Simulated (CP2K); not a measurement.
# The C K edge of propionitrile in the gas phase

The C K edge of one free molecule of propionitrile (C₃H₅N), computed by linear-response time-dependent DFT in CP2K (PBE with 45 % exact exchange, aug-cc-pVDZ basis) at a relaxed geometry; the core level is corrected by the GW2X method. Each line is drawn as a Gaussian of 0.5 eV full width. Dashed lines mark the ionisation thresholds.

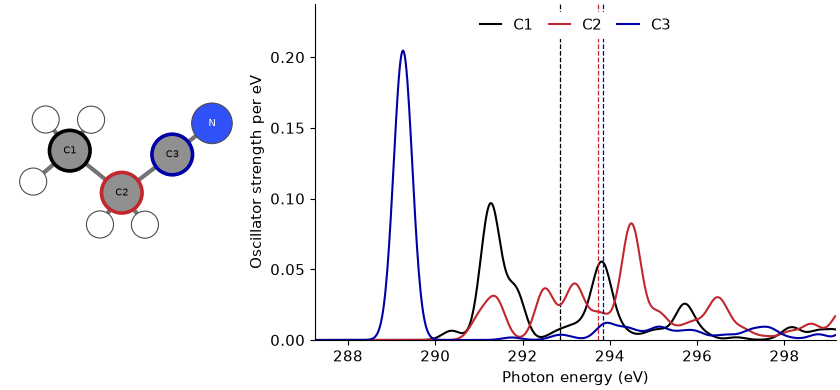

The first maxima lie at 289.3 eV for C3 (bonded to C and N), 290.4 eV, a weak one, for C1 (bonded to C and three H) and 291.3 eV for C2 (bonded to two C and two H). The level of C3 is the deepest: its ionisation energy, 293.8 eV, exceeds that of C1 by 1.0 eV. Against measured spectra such C 1s lines come out up to 2.5 eV too high, by how much varies from molecule to molecule. Vibrations aren't included. Past the threshold the finite basis replaces the continuum by separate lines, which shouldn't be read one by one.

Cost of the run (CP2K, core-level spectrum, PBEh(45%), all-electron, C3H5N, 9 atoms, basis aug-cc-pVDZ): 23 s of wall time on 2 threads of Arm Neoverse V1, shared host.
